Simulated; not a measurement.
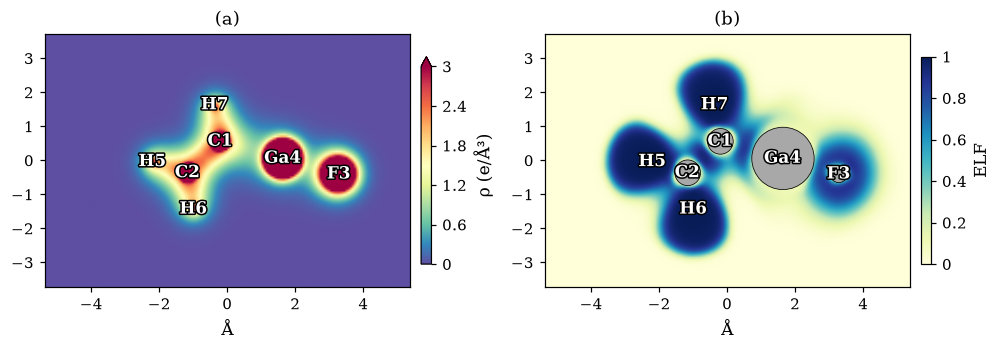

Figure. C2H3FGa (SMILES C=[CH][Ga+][F]) (charge +1). (a) total electron density; (b) ELF on the molecular plane. Grey discs cover the atomic cores in the ELF map.

Geometry: B3LYP-D3(BJ)/6-311G**.

Computed with isolated molecule in a Gaussian basis; Kohn-Sham density functional theory, functional PBE0.

Input file:

```
crystal:
  periodic: [false, false, false]
  atoms:
    - {symbol: C, position_ang: [0.581308, -0.900729, -0.018268]}
    - {symbol: C, position_ang: [0.138386, -1.200728, -1.239025]}
    - {symbol: F, position_ang: [-1.531184, 0.844630, 2.331025]}
    - {symbol: Ga, position_ang: [-0.528808, 0.020843, 1.227803]}
    - {symbol: H, position_ang: [0.801577, -1.727207, -1.921861]}
    - {symbol: H, position_ang: [-0.847544, -0.960438, -1.619631]}
    - {symbol: H, position_ang: [1.568185, -1.141110, 0.362917]}
basis:
  gaussian: {orbitals: def2-TZVPD}
total_charge: 1
hamiltonian: {xc: {name: PBE0}}
output: {forces: true, orbitals: {seedname: orbitals}}
```

Command:

```sh
dft run input.yaml --threads 2 --pin off --max-ram 4350MiB --events-out events.jsonl --progress --plain --runs-dir runs
```

What does the map show?

- The plane passes through C, F, Ga and H nuclei.
- C–C (1.33 Å): ρ at the midpoint is about 2.3 e/Å³; the ELF peaks at about 0.95 between the atoms: a short, multiple covalent bond.
- Ga–F (1.70 Å): ρ at the midpoint is about 1 e/Å³; the ELF peaks at about 0.80 in the valence shell of F, 0.5 Å from its nucleus, and is about 0.20 at the midpoint.
- C–Ga (1.91 Å): ρ at the midpoint is about 0.86 e/Å³; the ELF peaks at about 0.85 between the atoms, as expected for a covalent bond.
- C–H (1.08 Å): the density is about 2.1 e/Å³ at the midpoint; the ELF climbs to about 1 towards the hydrogen, as it does in any bond to H: a covalent bond by its length.
- The ELF also peaks beside F3, away from the bonds: lone-pair regions.

Cost: the run behind this (7 atoms in its input) needed 2.9 s of wall time on 2 threads of Intel Xeon 6975P-C (Granite Rapids). The host was shared with other jobs. The program was a development build.
